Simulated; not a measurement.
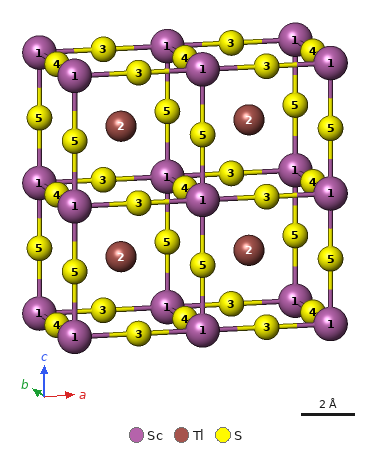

Starting structure of a crystal of ScTlS₃ (a generated structure, set up in Pm-3m). A ball-and-stick model of the cell of the calculation, repeated 2 × 1 × 2 with one cell outlined, seen slightly off an axis.

Level of theory: DFT PBE, scalar-relativistic, plane waves, PAW; settings changed.

The input:
```yaml
crystal:
  lattice:
    - [5.0891716, 0.0, 0.0]
    - [0.0, 5.0891716, 0.0]
    - [0.0, 0.0, 5.0891716]
  atoms:
    - { symbol: Sc, position: [0.0, 0.0, 0.0] }
    - { symbol: Tl, position: [0.5, 0.5, 0.5] }
    - { symbol: S, position: [0.5, 0.0, 0.0] }
    - { symbol: S, position: [0.0, 0.5, 0.0] }
    - { symbol: S, position: [0.0, 0.0, 0.5] }
basis:
  ecutwfc: 420
  precision: f64
  ecutrho_ratio: 12
kpoints:
  mp_grid: { grid: [8, 8, 8] }
hamiltonian:
  xc: pbe
scf:
  occupations: { method: cold, width: 0.15 }
  eigensolver: { kind: davidson }
output:
  forces: true
  eigenvalues: true
  stress: true
relax:
  adjacent_minimum: "off"
  f_tol: 0.01
  max_steps: 80
  cell: { stress_tol: 0.05 }
```

Run as
```bash
dft run input.yaml --threads 1 --pin off --max-ram 2048MiB --backend cpu --events-out ev --progress --plain --runs-dir out
```

> Where does the relaxation end?

Over 2 accepted moves (3 points after the start) the energy falls by 22.4 meV per cell of the calculation. All forces vanish by symmetry, so only the cell relaxes. The pressure goes from −1.55 to 0.01 GPa. The SCF was repeated once at an unchanged geometry on a basis and grid sized afresh for the cell, which shifted the energy by 0.5 meV per cell of the calculation at most. No atom moves by more than 0.005 Å relative to the cell. Cell: a = b = c 5.089 → 5.030 Å (−1.2 %). Volume −3.4 %. Among the contacts that change: Sc1–S3 2.545 → 2.515 Å. The space group stays Pm-3m (No. 221).

History of the run:

```csv
step,"E − E(0), meV/atom","pressure, GPa","volume, Å³/atom",note
0,0.00,-1.55,26.362,
1,-4.51,-0.16,25.548,
2,-4.57,0.01,25.456,
3,-4.47,0.01,25.456,"same geometry, new basis"
```

Final geometry:

```
CELL_PARAMETERS angstrom
5.03024 0.00000 0.00000
0.00000 5.03024 0.00000
0.00000 0.00000 5.03024
ATOMIC_POSITIONS crystal
Sc 0.00000 0.00000 0.00000
Tl 0.50000 0.50000 0.50000
S 0.50000 0.00000 0.00000
S 0.00000 0.50000 0.00000
S 0.00000 0.00000 0.50000
```

After the run, drawn alike:

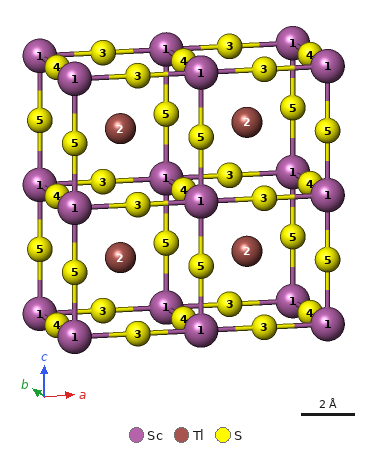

Time and hardware: the run behind this (5 atoms in its input) took 36 s on one thread of Arm Neoverse V2, with a peak memory of 0.63 GiB. The host was shared, so the time is rough. The program was a development build.
